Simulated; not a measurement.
# One crystal, many levels of theory: PtSe2/PtSe2 (1T bilayer)

Wanted: a ladder of band gaps for PtSe2/PtSe2 (1T bilayer), cheapest first.

Main program and level: unnamed code; density functionals, hybrids and G0W0, plane waves, PAW.

### Step 1. Set-up

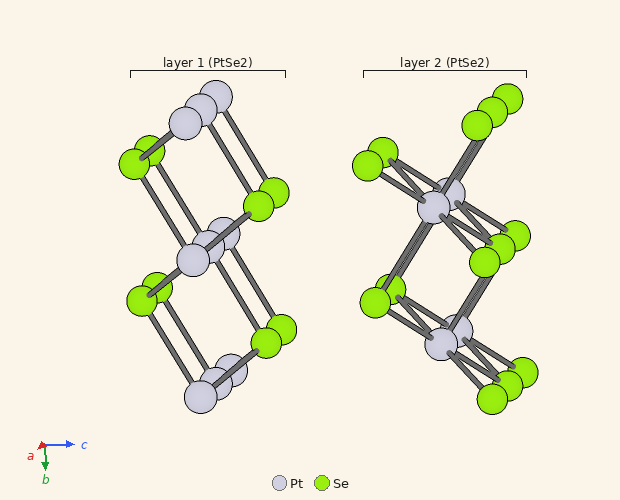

The starting structure, seen from the side, with the c axis across the page (platinum light grey, selenium green). 2×2×1 cells are drawn. Bonds to atoms that aren't drawn are left out. Some periodic images of atoms are drawn too.

The cell holds 6 atoms: 2 Pt and 4 Se. Its edges and angles: a = 3.722 Å, b = 3.722 Å, c = 39.000 Å, α = 90.0°, β = 90.0°, γ = 120.0°. It derives from Pt1Se2. Regions: layer 1 (PtSe2), 3 atoms (1 Pt and 2 Se); layer 2 (PtSe2), 3 atoms (1 Pt and 2 Se). Vacuum lies along c.

The structure was relaxed with PBE-D3(BJ). At the settings of the band run the largest force is still 0.11 eV/Å. The runs that relaxed it are not among those shown. Spin-orbit coupling is left out unless a step names it. The Coulomb interaction is cut off across the vacuum.

### Step 2. PBE on the 6×6×1 mesh

Levels along a band path, at the cheap level, show where the edges lie and whether the meshes to come will hold them.

This step: DFT, PBE, plane waves, PAW; PAW set soft_1.

File input.yaml:

```yaml
crystal:
  lattice:
    - [3.7216582853, 0.0, 0.0]
    - [-1.8608291427, 3.2230506193, 0.0]
    - [0.0, 0.0, 39.0]
  atoms:
    - { symbol: Pt, position: [0.0, 0.0, 0.4328692957] }
    - { symbol: Se, position: [0.3333333333, 0.6666666667, 0.4662805225] }
    - { symbol: Se, position: [0.6666666667, 0.3333333333, 0.3989890657] }
    - { symbol: Pt, position: [0.3333333333, 0.6666666667, 0.5671446757] }
    - { symbol: Se, position: [0.0, 0.0, 0.6010109343] }
    - { symbol: Se, position: [0.6666666667, 0.3333333333, 0.5335265406] }
  periodic: [true, true, false]
kpoints:
  mp_grid: { grid: [6, 6, 1] }
  band_path:
    path:
      - [0, 0, 0]
      - [0.5, 0, 0]
      - [0.3333333333333, 0.3333333333333, 0]
      - [0, 0, 0]
    npoints: 10
hamiltonian:
  xc: pbe
  pseudopotentials: { kind: paw, paw: { folder: soft_1 } }
scf:
  occupations: { method: fermi_dirac, width: 0.02 }
  n_extra_bands: 6
output:
  eigenvalues: true
  forces: true
  stress: true
  write_density: true
  write_potential: true
  elf: true
  volumetric_format: npy
```

Command:

```
> dft run input.yaml --threads 3 --pin off --max-ram 92160MiB --backend cuda --events-out ev --progress --plain --runs-dir out --devices 1 --max-vram 13GiB
```

Numbers of over 12 decimals in the logs are rounded to 6 here.

What it wrote:

```text
scf.n_extra_bands = 6 over 50 filled bands (N_el = 100.0): the run solves 56 bands
GPUs: using 1 of 1 available (devices: 1).
Engine: dft, x86_64-unknown-linux-gnu
Pseudopotentials: kind: paw
Pseudopotential: Pt, paw, valence charge 18, recommended cutoff 420 eV (normal), soft_1/Pt.paw
Pseudopotential: Se, paw, valence charge 16, recommended cutoff 420 eV (normal), soft_1/Se.paw
Functional definition: PBE
  parameter kappa = 0.804
  parameter beta = 0.066725
  exchange = pbe_x(kappa = kappa, mu = beta*pi^2/3)
  correlation = pbe_c(beta = beta)
device memory: the entry about to start is reckoned to put 6.0 GiB on a device that reports 57.1 GiB free (of which the cap on the GPU budget leaves the run 13.0 GiB)
GPU FFT provider: cuFFT
GPU libraries: cuBLAS 13.8.2, cuFFT 12.4.0, cuSOLVER 12.3.4
Crystal: 6 atoms, lattice volume = 467.809 Å³
Basis set: ecut = 420 eV, 9215 PW (Γ), exchange–correlation on 50×50×540 points (8 copies of the dense FFT grid, shifted against one another)
Bands: 56, of which v1, the nominal top of the filled ones, is band 50 counted from 1 (49 counted from 0)
Symmetry: 6 space group operations
Space group: P3m1 (ITA 156), of the structure as read, at distance tolerance 7.8e-5 Å
k-points: 7 of 36 (time reversal used)
Non-local potential: Pt, projectors of the file, l = 0: 3, l = 1: 2, l = 2: 2, l = 3: 1
Non-local potential: Se, projectors of the file, l = 0: 2, l = 1: 2, l = 2: 3, l = 3: 1
PAW form: soft (Blöchl's): semilocal exchange-correlation on the pseudo side does not see the compensation charge
PAW one-centre angular grid: Pt, 590 points (default); XC on 64 Gauss nodes
PAW one-centre angular grid: Se, 590 points (default); XC on 64 Gauss nodes
Initial density: superposition of atomic densities (neutral atoms: chi_scale 0, normalization atom)
Initial wavefunctions: pseudopotential atomic-orbital guess
GPU buffer pool allocated for 168750 grid points (all kernels)
GPU transforms: local potential and band sums: pruned to the plane-wave sphere, on 25×25×270
Functional: x = pbe(κ = 0.804, μ = 0.219515), c = pbe(β = 0.066725)
SCF iter   1: F=—  HF=-46929.630638 eV  |F-HF|=—  |Δ(HF+E_count)|=         —  Δρ=4.12e-2  dr2=8.74e0  ethr=3.10e-3  ⟨swp⟩=12.7  Hψ=2002  notcnv=0
preconditioner: auto → Resta (q_TF=auto, 2.110 Å⁻¹)  ε∞=3.0  [insulator: Δε(μ)=1.244 eV  Ē_g=8.037 eV  σ=0.020 eV  W_gap=1.00  n_scr=92 (ndim 8)  ℏωp=11.4 eV  f_vac=0.711  D(μ)=0.00/eV (n_scr^D=0)  ε∞_Penn≈3.0  vacuum switching on, ρ_ref=4.7e-3 e/Å³]
SCF iter   2: F=—  HF=-46928.710776 eV  |F-HF|=—  |Δ(HF+E_count)|=   9.20e-1  Δρ=2.02e-2  dr2=3.58e0  ethr=3.10e-3  ⟨swp⟩=4.0  Hψ=1014  notcnv=0  defer=14
SCF iter   3: F=—  HF=-46928.107085 eV  |F-HF|=—  |Δ(HF+E_count)|=   6.04e-1  Δρ=9.20e-3  dr2=2.85e-1  ethr=3.10e-3  ⟨swp⟩=3.0  Hψ=698  notcnv=0  defer=11
SCF iter   4: F=—  HF=-46928.125032 eV  |F-HF|=—  |Δ(HF+E_count)|=   1.79e-2  Δρ=4.93e-3  dr2=1.18e0  ethr=2.85e-4  ⟨swp⟩=5.1  Hψ=901  notcnv=0  defer=10
SCF iter   5: F=—  HF=-46928.069583 eV  |F-HF|=—  |Δ(HF+E_count)|=   5.54e-2  Δρ=1.23e-3  dr2=5.97e-2  ethr=2.85e-4  ⟨swp⟩=4.1  Hψ=677  notcnv=0  defer=10
SCF iter   6: F=—  HF=-46928.063347 eV  |F-HF|=—  |Δ(HF+E_count)|=   6.24e-3  Δρ=5.34e-4  dr2=4.68e-3  ethr=5.97e-5  ⟨swp⟩=4.0  Hψ=673  notcnv=0  defer=10
SCF iter   7: F=—  HF=-46928.063646 eV  |F-HF|=—  |Δ(HF+E_count)|=   3.00e-4  Δρ=2.50e-4  dr2=4.23e-4  ethr=4.68e-6  ⟨swp⟩=2.9  Hψ=597  notcnv=0  defer=10
SCF iter   8: F=—  HF=-46928.063946 eV  |F-HF|=—  |Δ(HF+E_count)|=   3.00e-4  Δρ=9.77e-5  dr2=9.89e-5  ethr=4.23e-7  ⟨swp⟩=3.0  Hψ=702  notcnv=0  defer=10
SCF iter   9: F=—  HF=-46928.064123 eV  |F-HF|=—  |Δ(HF+E_count)|=   1.77e-4  Δρ=4.87e-5  dr2=2.00e-5  ethr=9.89e-8  ⟨swp⟩=3.0  Hψ=648  notcnv=0  defer=10
SCF iter  10: F=—  HF=-46928.064125 eV  |F-HF|=—  |Δ(HF+E_count)|=   1.70e-6  Δρ=1.44e-5  dr2=7.97e-7  ethr=2.00e-8  ⟨swp⟩=3.0  Hψ=684  notcnv=0  defer=10
SCF iter  11: F=—  HF=-46928.064126 eV  |F-HF|=—  |Δ(HF+E_count)|=   1.28e-6  Δρ=4.98e-6  dr2=1.82e-7  ethr=7.97e-10  ⟨swp⟩=4.1  Hψ=934  notcnv=0  defer=10
SCF iter  12: F=-46928.064126 eV  HF=-46928.064126 eV  |F-HF|=4.63e-8  |Δ(HF+E_count)|=   1.63e-7  Δρ=1.43e-6  dr2=1.45e-8  ethr=1.00e-10  ⟨swp⟩=25.1  Hψ=3886  notcnv=0
SCF 1 converged in 12 iterations: F = -46928.064126 eV  dr2 = 1.45e-8
  Residual-converged pass: ⟨swp⟩=1.0  Hψ=420  notcnv=0  max |occ|·‖R‖ = 7.0e-9 eV (tolerance 1.0e-8 eV)  dr2=1.45e-8  dr2_onsite=1.09e-9  max |Δocc| = 3.7e-20
[...]
device memory: the entry about to start is reckoned to put 4.3 GiB on a device that reports 52.3 GiB free (of which the cap on the GPU budget leaves the run 13.0 GiB)
NSCF: frozen V_eff on 31 k-points
WARN: The input density's exchange-correlation potential varies sharply where the density is thin. Do not read a vacuum level from v_tot or v_xc, or from such a field of the output density. On a cell that repeats whose density bears no net charge and no dipole along the vacuum's axis use v_es (v_loc + v_h of the components); under efield.dipole_correction with no amplitude use v_es + v_field, which holds any external [...]
SCF converged after 12 iterations
Free energy (F): -46928.064126 eV
Harris-Foulkes:  -46928.064126 eV  (|F-HF|=4.63e-8)
Internal energy: -46928.064126 eV  (E = F + TS)
E sigma→0 (E₀):  -46928.064126 eV
Fermi energy:    -4.722077 eV
--- Per-component energies (eV) ---
  E_band       = -3699.984631
  E_kinetic    = 1633.910723
  E_local      = -501782.734760  (includes V_loc(G=0)·N_el)
  E_nonlocal   = -1008.708071
  E_hartree    = 249875.906470
  E_xc         = -804.893510
  E_vxc        = -904.087383  (∫ρ·V_xc dr)
  E_paw        = -27489.006006  (= ΣΔE_a)
  E_vpaw       = -1390.156456  (= ΣTr[D̂ρ^β])
  E_aug_tail   = 0.000796  (compensation charges beyond the density's cutoff)
  E_ewald      = 232647.460231
  E_smearing   = -0.000000  (= −TS)
  E_closure    = -0.000000  (closes the sum)
  Σ components = -46928.064126   (vs F -46928.064126, Δ=0.00e0)
--- Forces (eV/Å), atoms counted from 1 ---
  atom   1  Pt     0.00000000     0.00000000    -0.10023155
  atom   2  Se     0.00000000    -0.00000000    -0.04931036
  atom   3  Se    -0.00000000     0.00000000    -0.10761615
  atom   4  Pt     0.00000000     0.00000000     0.09679944
  atom   5  Se    -0.00000000    -0.00000000     0.10746252
  atom   6  Se     0.00000000    -0.00000000     0.05290072
  max |Σ_I F_I| component: 4.61e-6 eV/Å
--- 2D stress c σ (N/m, compression-positive) ---
        3.068735       0.000000       0.000000
        0.000000       3.068735       0.000000
        0.000000       0.000000       0.000000
  P = ½ c Tr σ = 3.0687 N/m
--- Band table (eV; the first three rows and the last of 7) ---
  k-point 0: bands = [... 46 lower, -5.8950, -5.6517, -5.6517, -5.2797, -2.9349, -2.9349, -2.6362, -2.6362, ... 2 higher]
  k-point 1: bands = [... 46 lower, -5.9735, -5.8551, -5.6986, -5.1621, -4.0505, -3.7270, -3.2916, -2.8990, ... 2 higher]
  k-point 2: bands = [... 46 lower, -6.7250, -6.4756, -6.4536, -6.0531, -4.1712, -3.4055, -3.3977, -2.8894, ... 2 higher]
  k-point 6: bands = [... 46 lower, -6.9147, -6.7126, -6.5368, -6.5258, -4.3036, -3.9984, -3.8890, -3.3532, ... 2 higher]
```

It took 12 s on 1 × NVIDIA H100 80GB HBM3 (shared by 6 runs) with 3 threads of AMD EPYC 7R13 (Zen 3), shared host; peak memory 1.1 GiB; 10 s of CPU time.

This step gave:

```
filled bands                    : 50
gap                             : 0.4395 eV
valence top at                  : k = (0.067, 0.067, 0.000)
conduction bottom at            : k = (0.250, 0.000, 0.000)
least direct gap                : 1.076 eV
cell height                     : 39.00 Å
thickness between outer atoms   : 7.879 Å
ionisation potential (top face) : 4.900 eV
electron affinity (top face)    : 4.461 eV
```

The gap is indirect, with the least direct gap 0.64 eV higher.

### Step 3. PBE+SOC on the 6×6×1 mesh

Spin-orbit coupling can split or shift the edges; a non-collinear run measures by how much.

This step: DFT, PBE with spin-orbit coupling, plane waves, PAW; PAW set soft_1.

input.yaml, the sections that differ from step 2:

```yaml
kpoints:
  mp_grid: { grid: [6, 6, 1] }
  band_path:
    path:
      - [0.0, 0.0, 0.0]
      - [0.5, 0.0, 0.0]
      - [0.3333333333, 0.3333333333, 0.0]
      - [0.0666666667, 0.0666666667, 0.0]
      - [0.25, 0.0, 0.0]
      - [0.2, 0.0, 0.0]
    npoints: 1
hamiltonian:
  xc: pbe
  pseudopotentials: { kind: paw_fr, paw: { folder: soft_1 } }
scf:
  occupations: { method: fermi_dirac, width: 0.02 }
  n_extra_bands: 12
magnetization:
  noncollinear: true
  spin_orbit: true
# crystal, output: as in step 2
```

What it wrote:

```text
[...]
GPUs: using 1 of 1 available (devices: 1).
[...]
non-collinear run that drives no moment, with spin-orbit: no starting moment large enough to seed its density (crystal.atoms[].spin), no starting occupations that ask for one, no magnetisation constraint and no magnetic field, so the semilocal B_xc is pinned to zero
[...]
GPU FFT provider: cuFFT
GPU libraries: cuBLAS 13.8.2, cuFFT 12.4.0, cuSOLVER 12.3.4
Crystal: 6 atoms, lattice volume = 467.809 Å³
Basis set: ecut = 420 eV, 9215 PW (Γ), exchange–correlation on 50×50×540 points (8 copies of the dense FFT grid, shifted against one another)
Bands: 112, of which v1, the nominal top of the filled ones, is band 100 counted from 1 (99 counted from 0)
Symmetry: 6 space group operations + 6 with time reversal
[...]
k-points: 7 of 36 (time reversal used)
[...]
atom   2  Se     0.00000000    -0.00000000    -0.04308104
  atom   3  Se    -0.00000000     0.00000000    -0.12418661
  atom   4  Pt     0.00000000     0.00000000     0.10240774
  atom   5  Se    -0.00000000    -0.00000000     0.12436938
  atom   6  Se     0.00000000    -0.00000000     0.04407729
  max |Σ_I F_I| component: 2.03e-5 eV/Å
--- 2D stress c σ (N/m, compression-positive) ---
        3.125705       0.000000       0.000000
        0.000000       3.125705       0.000000
        0.000000       0.000000       0.000000
  P = ½ c Tr σ = 3.1257 N/m
--- Band table (eV; the first three rows and the last of 7) ---
  k-point 0: bands = [... 96 lower, -5.4465, -5.4465, -5.2135, -5.2135, -2.9611, -2.9611, -2.9124, -2.9124, ... 8 higher]
  k-point 1: bands = [... 96 lower, -5.6338, -5.6210, -5.1194, -5.1021, -4.0639, -4.0236, -3.7468, -3.7158, ... 8 higher]
  k-point 2: bands = [... 96 lower, -6.3299, -6.2939, -5.9603, -5.9462, -4.1520, -4.1426, -3.4359, -3.4120, ... 8 higher]
  k-point 6: bands = [... 96 lower, -6.6041, -6.4714, -6.4478, -6.4290, -4.3092, -4.2583, -4.0109, -3.9829, ... 8 higher]
[key lines of the parts left out:]
SCF converged after 13 iterations
Magnetization: |M| = 0.0000 μB,  M = (+0.0000, +0.0000, +0.0000) μB
Free energy (F): -46998.033729 eV
Fermi energy:    -4.692085 eV
```

Run time: 14 s. Hardware: 1 × NVIDIA H100 80GB HBM3 (shared by 6 runs) with 3 threads; peak memory 1.5 GiB; 23 s of CPU time.

This step gave:

```yaml
gap: 0.3919 eV
valence_top_at: k = (0.067, 0.067, 0.000)
conduction_bottom_at: k = (0.250, 0.000, 0.000)
least_direct_gap: 0.9898 eV
cell_height: 39.00 Å
thickness_between_outer_atoms: 7.879 Å
ionisation_potential_top_face: 4.831 eV
electron_affinity_top_face: 4.439 eV
```

The gap stands −0.05 eV against PBE.

### Step 4. HSE06 on the 6×6×1 mesh

The screened hybrid is the usual rung above semilocal functionals: a quarter of exact exchange, cut off beyond a few ångström.

This step: DFT, HSE06, plane waves, PAW; PAW set soft_1.

input.yaml, the sections that differ from step 3:

```yaml
hamiltonian:
  xc: hse06
  pseudopotentials: { kind: paw, paw: { folder: soft_1 } }
scf:
  occupations: { method: fixed }
  n_extra_bands: 6
output:
  eigenvalues: true
# crystal, kpoints: as in step 3
# magnetization: removed
```

What it wrote:

```text
[...]
GPUs: using 1 of 1 available (devices: 1).
[...]
davidson cushion auto → on  (no smearing: the cushion is to keep the highest requested band from converging to the state above it; pin scf.eigensolver.cushion to override)
[...]
GPU FFT provider: cuFFT
GPU libraries: cuBLAS 13.8.2, cuFFT 12.4.0, cuSOLVER 12.3.4
Crystal: 6 atoms, lattice volume = 467.809 Å³
Basis set: ecut = 420 eV, 9215 PW (Γ)
[...]
k-point 0: bands = [... 46 lower, -6.3706, -6.0978, -6.0978, -5.6133, -2.7849, -2.7849, -2.4397, -2.4397, ... 2 higher]
  k-point 1: bands = [... 46 lower, -6.5524, -6.4381, -6.2381, -5.5851, -3.9805, -3.6228, -3.1355, -2.6901, ... 2 higher]
  k-point 2: bands = [... 46 lower, -7.4672, -7.1443, -7.0986, -6.6647, -4.0682, -3.2355, -3.2333, -2.6564, ... 2 higher]
  k-point 6: bands = [... 46 lower, -7.9138, -7.6677, -7.4201, -7.4007, -4.1846, -3.8578, -3.7131, -3.1380, ... 2 higher]
  the weakly bound empty levels are not read free of the cell's end (exact_exchange)
[key lines of the parts left out:]
Free energy (F): -46938.353709 eV
Fermi energy:    -5.585124 eV
```

Wall time 52 s (1 × NVIDIA H100 80GB HBM3 (shared by 6 runs) with 3 threads); peak memory 2 GiB; 77 s of CPU time.

This step gave:

- gap: 0.9097 eV
- valence top at: k = (0.067, 0.067, 0.000)
- conduction bottom at: k = (0.250, 0.000, 0.000)
- least direct gap: 1.591 eV
- ionisation potential (top face): 5.280 eV
- electron affinity (top face): 4.370 eV

The gap stands +0.47 eV against PBE.

(Part 1 of 2 ends here.)

[Paths, hosts, dates, memory and timing lines, banners, echoed tables and standing remarks are left out of the program output.]

[Logs are printed without paths, hosts, clocks, repeated set-up lines and the standing remarks that a program may print on its own settings, such as how far it seeks lower states.]

[Runs of the session that timed out or met a known fault of the program may be left out.]

[Cells called generated may have been cut or substituted from an entry of the Crystallography Open Database or the Materials Project.]

[Hosts, paths, dates, database ids (printed as entryN), source tags and the programs' standing remarks are cut or masked in the printed files.]
